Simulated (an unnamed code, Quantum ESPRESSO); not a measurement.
# Complex bands of CsBr, caesium chloride type, lattice constant set to 4.443 Å, part 2 of 3

Aim: how fast states decay in the gap of CsBr, caesium chloride type, lattice constant set to 4.443 Å.

Quantum ESPRESSO 7.5; plane-wave DFT, LDA, GBRV ultrasoft pseudopotentials; cross-check by the unnamed code with PAW datasets.

So far. Step 2 (SCF with pw.x): The run needed 7 iterations to bring the estimated error under 1e-09 Ry.

The structure was built from a prototype and need not be the compound's stable phase.

**3. Complex bands with pwcond.x**

Level of this step: complex band structure by pwcond; plane-wave DFT, LDA, GBRV ultrasoft pseudopotentials (Quantum ESPRESSO).

ikind = 0 solves one period of the crystal for all kz, real and complex, at each energy and k across. ewind and epsproj trim the two-dimensional plane-wave basis; nz1 sets the subslabs.

Contents of cbs.in:

```
&inputcond
  outdir = './out'
  prefixl = 'scf'
  band_file = 'cbs'
  ikind = 0
  ewind = 4.0
  epsproj = 1e-05
  nz1 = 7
  energy0 = 7.44
  denergy = -0.24
/
4
  0.00000000 0.00000000 1.00000000
  0.50000000 0.00000000 1.00000000
  0.50000000 0.50000000 1.00000000
  0.25000000 0.00000000 1.00000000
40
```

On the command line:

```
$ OMP_NUM_THREADS=1 mpirun -n 2 pwcond.x -in cbs.in > cbs.out
```

Log:

```text
[banner, memory and clock lines left out]
Program PWCOND v.7.5 starts

          URL

     ./out/scf.save/

     IMPORTANT: XC functional enforced from input :
     Exchange-correlation= PZ
                           (   1   1   0   0   0   0   0)
     Any further DFT definition will be discarded
     Please, verify this is what you really want

     Check: negative core charge=   -0.000001
     Reading collected, re-writing distributed wavefunctions

===== INPUT FILE containing the left lead =====

     GEOMETRY:

     lattice parameter (alat)  =       8.3961  a.u.
     the volume                =     591.8689 (a.u.)^3
     the cross section         =      70.4937 (a.u.)^2
     l of the unit cell        =       1.0000 (alat)
     number of atoms/cell      =            2
     number of atomic types    =            2

     crystal axes: (cart. coord. in units of alat)
               a(1) = (  1.0000  0.0000  0.0000 )
               a(2) = (  0.0000  1.0000  0.0000 )
               a(3) = (  0.0000  0.0000  1.0000 )

   Cartesian axes

     site n.     atom                  positions (alat units)
          1        Cs     tau(  1)=(  0.0000  0.0000  1.0000  )
          2        Br     tau(  2)=(  0.5000  0.5000  0.5000  )

     nr1s                      =           36
     nr2s                      =           36
     nr3s                      =           36
     nr1sx                     =           36
     nr2sx                     =           36
     nr3sx                     =           36
     nr1                       =           40
     nr2                       =           40
     nr3                       =           40
     nr1x                      =           40
     nr2x                      =           40
     nr3x                      =           40

 _______________________________
  Radii of nonlocal spheres:

     type       ibeta     ang. mom.          radius (alat units)
       Cs         1         0                    0.2759
       Cs         2         0                    0.2759
       Cs         3         1                    0.2759
       Cs         4         1                    0.2759
       Cs         5         2                    0.2759
       Cs         6         2                    0.2759
       Br         1         0                    0.2396
       Br         2         0                    0.2396
       Br         3         1                    0.2396
       Br         4         1                    0.2396
       Br         5         2                    0.2396
       Br         6         2                    0.2396
----- General information -----

----- Complex band structure calculation -----

     nrx                       =           36
     nry                       =           36
     nz1                       =            7

     energy0               =         7.4E+00
     denergy               =        -2.4E-01
     nenergy               =         40
     ecut2d                =         4.0E+01
     ewind                 =         4.0E+00
     epsproj               =         1.0E-05

     number of k_|| points=    4
                       cryst. coord.
        k(    1) = (   0.0000000   0.0000000), wk =   0.2500000
        k(    2) = (   0.5000000   0.0000000), wk =   0.2500000
        k(    3) = (   0.5000000   0.5000000), wk =   0.2500000
        k(    4) = (   0.2500000   0.0000000), wk =   0.2500000
----- Information about left lead -----

     nocros                   =           18
     noins                    =           18
     norb                     =           54
     norbf                    =           54
     nrz                      =           36

      iorb      type   ibeta   ang. mom.   m       position (alat)
        1        1       1        0        1   taunew(   1)=(  0.0000  0.0000  0.0000)
        2        1       2        0        1   taunew(   2)=(  0.0000  0.0000  0.0000)
        3        1       3        1        1   taunew(   3)=(  0.0000  0.0000  0.0000)
        4        1       3        1        2   taunew(   4)=(  0.0000  0.0000  0.0000)
        5        1       3        1        3   taunew(   5)=(  0.0000  0.0000  0.0000)
        6        1       4        1        1   taunew(   6)=(  0.0000  0.0000  0.0000)
        7        1       4        1        2   taunew(   7)=(  0.0000  0.0000  0.0000)
        8        1       4        1        3   taunew(   8)=(  0.0000  0.0000  0.0000)
        9        1       5        2        1   taunew(   9)=(  0.0000  0.0000  0.0000)
       10        1       5        2        2   taunew(  10)=(  0.0000  0.0000  0.0000)
       11        1       5        2        3   taunew(  11)=(  0.0000  0.0000  0.0000)
       12        1       5        2        4   taunew(  12)=(  0.0000  0.0000  0.0000)
       13        1       5        2        5   taunew(  13)=(  0.0000  0.0000  0.0000)
       14        1       6        2        1   taunew(  14)=(  0.0000  0.0000  0.0000)
       15        1       6        2        2   taunew(  15)=(  0.0000  0.0000  0.0000)
       16        1       6        2        3   taunew(  16)=(  0.0000  0.0000  0.0000)
       17        1       6        2        4   taunew(  17)=(  0.0000  0.0000  0.0000)
       18        1       6        2        5   taunew(  18)=(  0.0000  0.0000  0.0000)
       19        2       1        0        1   taunew(  19)=(  0.5000  0.5000  0.5000)
       20        2       2        0        1   taunew(  20)=(  0.5000  0.5000  0.5000)
       21        2       3        1        1   taunew(  21)=(  0.5000  0.5000  0.5000)
       22        2       3        1        2   taunew(  22)=(  0.5000  0.5000  0.5000)
       23        2       3        1        3   taunew(  23)=(  0.5000  0.5000  0.5000)
       24        2       4        1        1   taunew(  24)=(  0.5000  0.5000  0.5000)
       25        2       4        1        2   taunew(  25)=(  0.5000  0.5000  0.5000)
       26        2       4        1        3   taunew(  26)=(  0.5000  0.5000  0.5000)
       27        2       5        2        1   taunew(  27)=(  0.5000  0.5000  0.5000)
       28        2       5        2        2   taunew(  28)=(  0.5000  0.5000  0.5000)
       29        2       5        2        3   taunew(  29)=(  0.5000  0.5000  0.5000)
       30        2       5        2        4   taunew(  30)=(  0.5000  0.5000  0.5000)
       31        2       5        2        5   taunew(  31)=(  0.5000  0.5000  0.5000)
       32        2       6        2        1   taunew(  32)=(  0.5000  0.5000  0.5000)
       33        2       6        2        2   taunew(  33)=(  0.5000  0.5000  0.5000)
       34        2       6        2        3   taunew(  34)=(  0.5000  0.5000  0.5000)
       35        2       6        2        4   taunew(  35)=(  0.5000  0.5000  0.5000)
       36        2       6        2        5   taunew(  36)=(  0.5000  0.5000  0.5000)
       37        1       1        0        1   taunew(  37)=(  0.0000  0.0000  1.0000)
       38        1       2        0        1   taunew(  38)=(  0.0000  0.0000  1.0000)
       39        1       3        1        1   taunew(  39)=(  0.0000  0.0000  1.0000)
       40        1       3        1        2   taunew(  40)=(  0.0000  0.0000  1.0000)
       41        1       3        1        3   taunew(  41)=(  0.0000  0.0000  1.0000)
       42        1       4        1        1   taunew(  42)=(  0.0000  0.0000  1.0000)
       43        1       4        1        2   taunew(  43)=(  0.0000  0.0000  1.0000)
       44        1       4        1        3   taunew(  44)=(  0.0000  0.0000  1.0000)
       45        1       5        2        1   taunew(  45)=(  0.0000  0.0000  1.0000)
       46        1       5        2        2   taunew(  46)=(  0.0000  0.0000  1.0000)
       47        1       5        2        3   taunew(  47)=(  0.0000  0.0000  1.0000)
       48        1       5        2        4   taunew(  48)=(  0.0000  0.0000  1.0000)
       49        1       5        2        5   taunew(  49)=(  0.0000  0.0000  1.0000)
       50        1       6        2        1   taunew(  50)=(  0.0000  0.0000  1.0000)
       51        1       6        2        2   taunew(  51)=(  0.0000  0.0000  1.0000)
       52        1       6        2        3   taunew(  52)=(  0.0000  0.0000  1.0000)
       53        1       6        2        4   taunew(  53)=(  0.0000  0.0000  1.0000)
       54        1       6        2        5   taunew(  54)=(  0.0000  0.0000  1.0000)
    k slab    z(k)  z(k+1)     crossing(iorb=1,norb)
    1   0.0000 0.0278 0.0278   111111111111111111000000000000000000000000000000000000
    2   0.0278 0.0556 0.0278   111111111111111111000000000000000000000000000000000000
    3   0.0556 0.0833 0.0278   111111111111111111000000000000000000000000000000000000
    4   0.0833 0.1111 0.0278   111111111111111111000000000000000000000000000000000000
    5   0.1111 0.1389 0.0278   111111111111111111000000000000000000000000000000000000
    6   0.1389 0.1667 0.0278   111111111111111111000000000000000000000000000000000000
    7   0.1667 0.1944 0.0278   111111111111111111000000000000000000000000000000000000
    8   0.1944 0.2222 0.0278   111111111111111111000000000000000000000000000000000000
    9   0.2222 0.2500 0.0278   111111111111111111000000000000000000000000000000000000
   10   0.2500 0.2778 0.0278   111111111111111111111111111111111111000000000000000000
   11   0.2778 0.3056 0.0278   000000000000000000111111111111111111000000000000000000
   12   0.3056 0.3333 0.0278   000000000000000000111111111111111111000000000000000000
   13   0.3333 0.3611 0.0278   000000000000000000111111111111111111000000000000000000
   14   0.3611 0.3889 0.0278   000000000000000000111111111111111111000000000000000000
   15   0.3889 0.4167 0.0278   000000000000000000111111111111111111000000000000000000
   16   0.4167 0.4444 0.0278   000000000000000000111111111111111111000000000000000000
   17   0.4444 0.4722 0.0278   000000000000000000111111111111111111000000000000000000
   18   0.4722 0.5000 0.0278   000000000000000000111111111111111111000000000000000000
   19   0.5000 0.5278 0.0278   000000000000000000111111111111111111000000000000000000
   20   0.5278 0.5556 0.0278   000000000000000000111111111111111111000000000000000000
   21   0.5556 0.5833 0.0278   000000000000000000111111111111111111000000000000000000
   22   0.5833 0.6111 0.0278   000000000000000000111111111111111111000000000000000000
   23   0.6111 0.6389 0.0278   000000000000000000111111111111111111000000000000000000
   24   0.6389 0.6667 0.0278   000000000000000000111111111111111111000000000000000000
   25   0.6667 0.6944 0.0278   000000000000000000111111111111111111000000000000000000
   26   0.6944 0.7222 0.0278   000000000000000000111111111111111111000000000000000000
   27   0.7222 0.7500 0.0278   000000000000000000111111111111111111111111111111111111
   28   0.7500 0.7778 0.0278   000000000000000000000000000000000000111111111111111111
   29   0.7778 0.8056 0.0278   000000000000000000000000000000000000111111111111111111
   30   0.8056 0.8333 0.0278   000000000000000000000000000000000000111111111111111111
   31   0.8333 0.8611 0.0278   000000000000000000000000000000000000111111111111111111
   32   0.8611 0.8889 0.0278   000000000000000000000000000000000000111111111111111111
   33   0.8889 0.9167 0.0278   000000000000000000000000000000000000111111111111111111
   34   0.9167 0.9444 0.0278   000000000000000000000000000000000000111111111111111111
   35   0.9444 0.9722 0.0278   000000000000000000000000000000000000111111111111111111
   36   0.9722 1.0000 0.0278   000000000000000000000000000000000000111111111111111111
 ngper, shell number =          221          32
 ngper, n2d =          221         124
---  E-Ef =    7.4400000  k =    0.0000000   0.0000000
---  ie =          1  ik =          1
 Nchannels of the left tip =            0
 Right moving states:
   k1(2pi/a)   k2(2pi/a)   E-Ef (eV)
 Left moving states:
   k1(2pi/a)   k2(2pi/a)   E-Ef (eV)

---  E-Ef =    7.2000000  k =    0.0000000   0.0000000
---  ie =          2  ik =          1
 Nchannels of the left tip =            0
 Right moving states:
   k1(2pi/a)   k2(2pi/a)   E-Ef (eV)
 Left moving states:
   k1(2pi/a)   k2(2pi/a)   E-Ef (eV)
[... further energies and points left out ...]
---  E-Ef =   -1.6800000  k =    0.2500000   0.0000000
---  ie =         39  ik =          4
 Nchannels of the left tip =            0
 Right moving states:
   k1(2pi/a)   k2(2pi/a)   E-Ef (eV)
 Left moving states:
   k1(2pi/a)   k2(2pi/a)   E-Ef (eV)

---  E-Ef =   -1.9200000  k =    0.2500000   0.0000000
---  ie =         40  ik =          4
 Nchannels of the left tip =            0
 Right moving states:
   k1(2pi/a)   k2(2pi/a)   E-Ef (eV)
 Left moving states:
   k1(2pi/a)   k2(2pi/a)   E-Ef (eV)

Note: The following floating-point exceptions are signalling: IEEE_UNDERFLOW_FLAG IEEE_DENORMAL
Note: The following floating-point exceptions are signalling: IEEE_UNDERFLOW_FLAG IEEE_DENORMAL
```

Numbers from this step:

```
peak of the smallest κ at the zone centre : 0.295 Å⁻¹
energy of the peak at the zone centre     : 1.68 eV
peak of the smallest κ at (1/2, 0)        : 0.508 Å⁻¹
peak of the smallest κ at (1/2, 1/2)      : 0.356 Å⁻¹
peak of the smallest κ at (1/4, 0)        : 0.424 Å⁻¹
```

K across = (0, 0) in the cell's reciprocal vectors; values within 0.0025 1/Å of each other count once, columns are sorted by size at each energy, a dash where no further value was kept. Im kz of the slowest decaying states against energy, zero at the highest filled level of the SCF mesh:

| energy (eV) | decay 1 (Å⁻¹) | decay 2 (Å⁻¹) | decay 3 (Å⁻¹) |
| --- | --- | --- | --- |
| -1.92 | 0.387 | 0.634 | 0.817 |
| -1.44 | 0.233 | 0.625 | 0.763 |
| -0.72 | 0.606 | 0.614 | 1.25 |
| -0.24 | 0.291 | 0.589 | 1.17 |
| 0.00 | 0.062 | 0.21 | 0.579 |
| 0.24 | 0.171 | 0.544 | 0.569 |
| 0.72 | 0.252 | 0.546 | 0.884 |
| 1.44 | 0.292 | 0.505 | 0.911 |
| 1.92 | 0.293 | 0.474 | 0.91 |
| 2.40 | 0.275 | 0.438 | 0.847 |
| 3.12 | 0.208 | 0.374 | 0.713 |
| 3.60 | 0.104 | 0.321 | 0.606 |
| 4.08 | 0.253 | 0.47 | 0.826 |
| 4.80 | 0.777 | 1.10 | 1.14 |
| 5.28 | 0.739 | 1.05 | 1.07 |
| 5.76 | 0.101 | 0.696 | 0.998 |
| 6.24 | 0.208 | 0.647 | 0.924 |
| 6.96 | 0.089 | 0.214 | 0.557 |
| 7.44 | 0.168 | 0.174 | 0.479 |

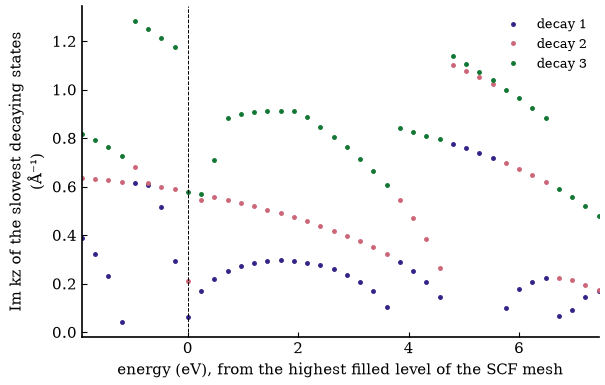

Im kz of the slowest decaying states, plotted against energy.

K across = (0, 0) in the cell's reciprocal vectors. Re kz of states that move upwards against energy, zero at the highest filled level of the SCF mesh:

| energy (eV) | channel 1 (Å⁻¹) | channel 2 (Å⁻¹) | channel 3 (Å⁻¹) |
| --- | --- | --- | --- |
| -1.92 | - | - | - |
| -1.44 | - | - | - |
| -0.72 | -0.363 | - | - |
| -0.24 | -0.170 | - | - |
| 0.00 | - | - | - |
| 0.24 | - | - | - |
| 0.72 | - | - | - |
| 1.44 | - | - | - |
| 1.92 | - | - | - |
| 2.40 | - | - | - |
| 3.12 | - | - | - |
| 3.60 | - | - | - |
| 4.08 | 0.173 | - | - |
| 4.80 | 0.0555 | 0.102 | 0.327 |
| 5.28 | 0.234 | 0.414 | 0.436 |
| 5.76 | 0.339 | 0.499 | - |
| 6.24 | 0.435 | 0.595 | - |
| 6.96 | - | - | - |
| 7.44 | - | - | - |

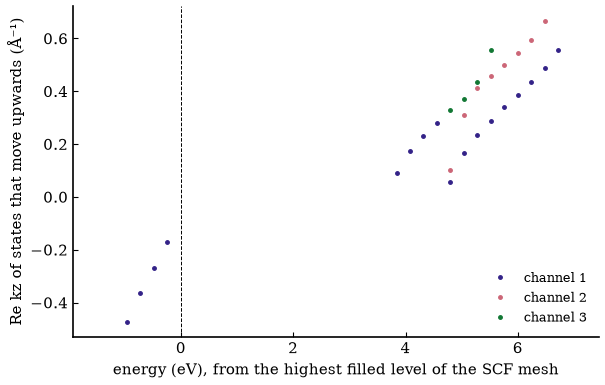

Re kz of states that move upwards against energy.

K across = (1/2, 0) in the cell's reciprocal vectors; values within 0.0025 1/Å of each other count once, columns are sorted by size at each energy, a dash where no further value was kept. Im kz of the slowest decaying states against energy, zero at the highest filled level of the SCF mesh:

| energy (eV) | decay 1 (Å⁻¹) | decay 2 (Å⁻¹) | decay 3 (Å⁻¹) |
| --- | --- | --- | --- |
| -1.92 | 0.394 | 0.755 | 0.988 |
| -1.44 | 0.258 | 0.693 | 0.884 |
| -0.72 | 0.303 | 0.659 | 0.744 |
| -0.24 | 0.285 | 0.302 | 0.758 |
| 0.00 | 0.243 | 0.377 | 0.757 |
| 0.24 | 0.342 | 0.427 | 0.753 |
| 0.72 | 0.433 | 0.488 | 0.596 |
| 1.44 | 0.488 | 0.525 | 0.655 |
| 1.92 | 0.503 | 0.526 | 0.617 |
| 2.40 | 0.508 | 0.513 | 0.579 |
| 3.12 | 0.469 | 0.501 | 0.517 |
| 3.60 | 0.421 | 0.471 | 0.489 |
| 4.08 | 0.351 | 0.42 | 0.472 |
| 4.80 | 0.136 | 0.252 | 0.326 |
| 5.28 | 0.235 | 0.405 | 0.511 |
| 5.76 | 0.056 | 0.366 | 0.443 |
| 6.24 | 0.131 | 0.316 | 0.347 |
| 6.96 | 0.02 | 0.023 | 0.104 |
| 7.44 | 0.132 | 0.322 | 0.882 |

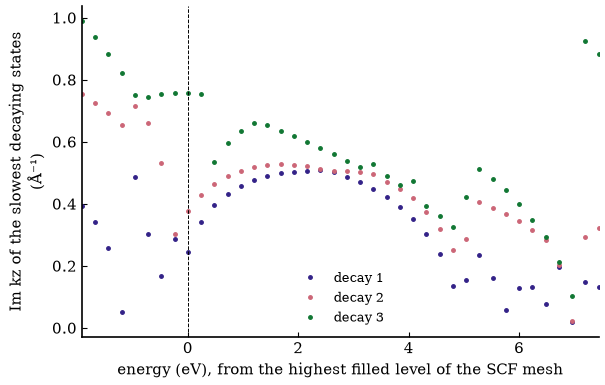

Im kz of the slowest decaying states, plotted against energy.

K across = (1/2, 1/2) in the cell's reciprocal vectors; values within 0.0025 1/Å of each other count once, columns are sorted by size at each energy, a dash where no further value was kept. Im kz of the slowest decaying states against energy, zero at the highest filled level of the SCF mesh:

| energy (eV) | decay 1 (Å⁻¹) | decay 2 (Å⁻¹) | decay 3 (Å⁻¹) |
| --- | --- | --- | --- |
| -1.92 | 0.45 | 0.535 | 0.619 |
| -1.44 | 0.322 | 0.405 | 0.613 |
| -0.72 | 0.597 | 1.41 | 1.88 |
| -0.24 | 0.35 | 0.583 | 1.36 |
| 0.00 | 0.013 | 0.434 | 0.575 |
| 0.24 | 0.182 | 0.493 | 0.566 |
| 0.72 | 0.281 | 0.545 | 0.575 |
| 1.44 | 0.34 | 0.508 | 0.656 |
| 1.92 | 0.354 | 0.479 | 0.697 |
| 2.40 | 0.355 | 0.445 | 0.739 |
| 3.12 | 0.336 | 0.384 | 0.841 |
| 3.60 | 0.311 | 0.332 | 0.81 |
| 4.08 | 0.268 | 0.272 | 0.774 |
| 4.80 | 0.097 | 0.17 | 0.71 |
| 5.28 | 0.657 | 1.34 | 1.49 |
| 5.76 | 0.595 | 1.28 | 1.29 |
| 6.24 | 0.514 | 1.23 | 1.24 |
| 6.96 | 0.044 | 0.394 | 1.13 |
| 7.44 | 0.472 | 1.06 | 1.10 |

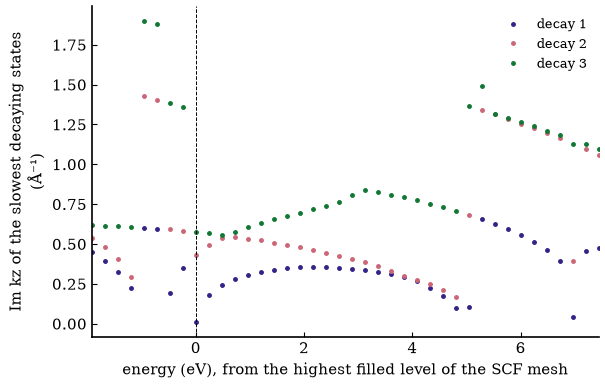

Im kz of the slowest decaying states against energy.

K across = (1/4, 0) in the cell's reciprocal vectors; values within 0.0025 1/Å of each other count once, columns are sorted by size at each energy, a dash where no further value was kept. The Im kz of the slowest decaying states by energy, zero at the highest filled level of the SCF mesh:

| energy (eV) | decay 1 (Å⁻¹) | decay 2 (Å⁻¹) | decay 3 (Å⁻¹) |
| --- | --- | --- | --- |
| -0.96 | 0.198 | 0.389 | 0.672 |
| 0.00 | 0.16 | 0.585 | 0.611 |
| 0.96 | 0.383 | 0.687 | 0.703 |
| 1.92 | 0.424 | 0.583 | 0.71 |
| 2.88 | 0.411 | 0.491 | 0.67 |
| 4.08 | 0.327 | 0.349 | 0.569 |
| 5.04 | 0.103 | 0.415 | 0.564 |
| 6.00 | 0.199 | 0.387 | 0.504 |
| 6.96 | 0.28 | 0.31 | 0.342 |

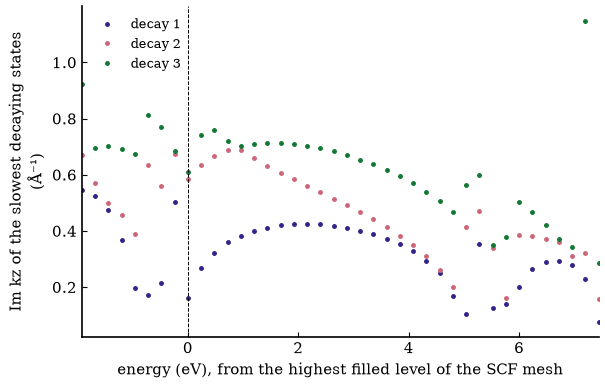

Im kz of the slowest decaying states against energy.

(Continued in part 3 of 3.)

[Logs are printed without paths, hosts, clocks, repeated set-up lines and the standing remarks that a program may print on its own settings, such as how far it seeks lower states.]

[Hosts, paths, dates, database ids (printed as entryN), source tags and the programs' standing remarks are cut or masked in the printed files.]

[Maps of the electrostatic potential energy from the unnamed code leave out the sawtooth potential of an applied field or a dipole correction, so their vacuum need not be flat; planar profiles and work functions include it.]
